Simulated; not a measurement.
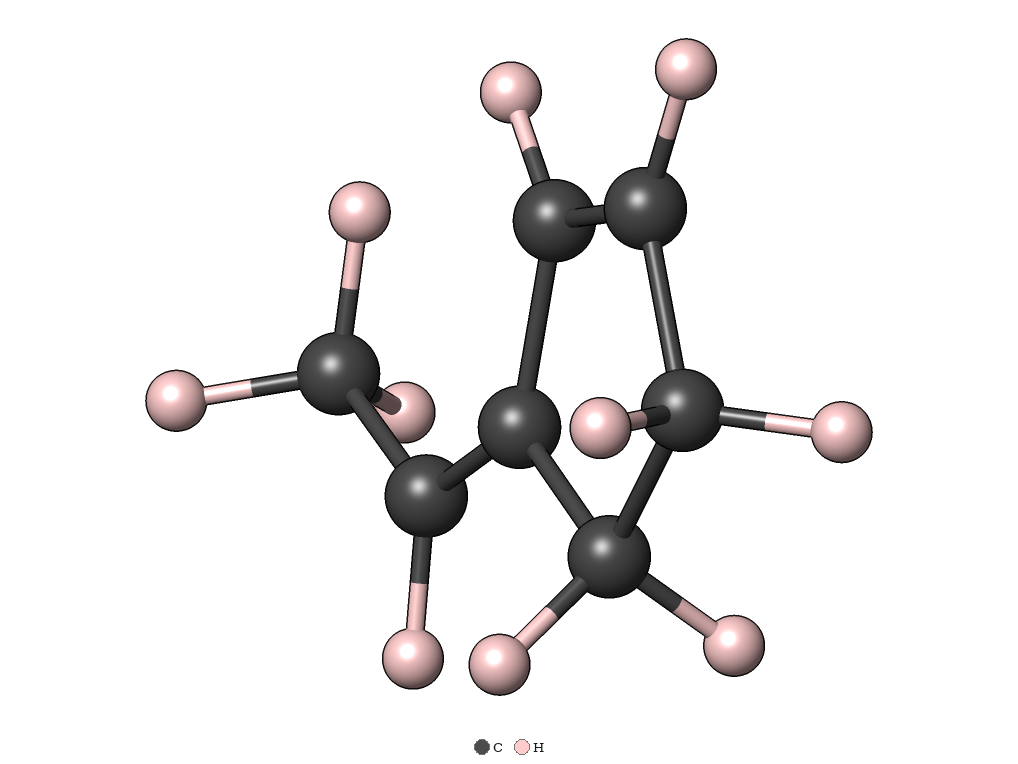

(Drawn from a calculation with the program.)

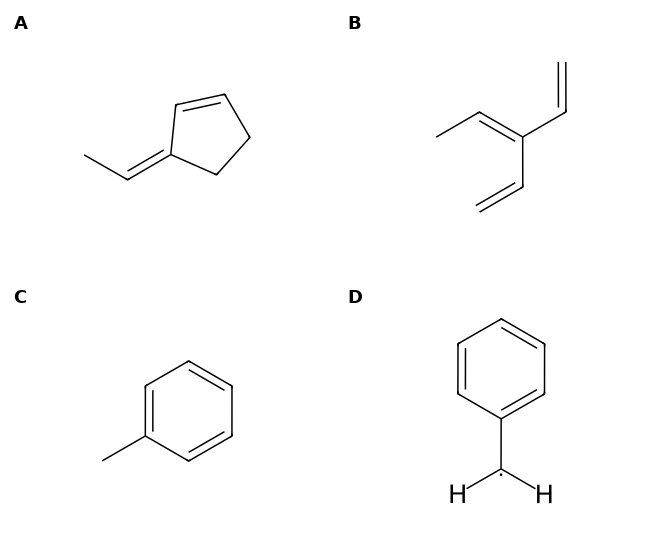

Which structural formula matches the 3D model?

Answer. A, `C/C=C1\C=CCC1`.

Timing: 4 timed runs behind this took 11 to 63 s of wall time each, on 2 threads of AMD EPYC 7R13, plus one NVIDIA H100 GPU for 2 of the runs. Shared hosts and GPUs; development build.
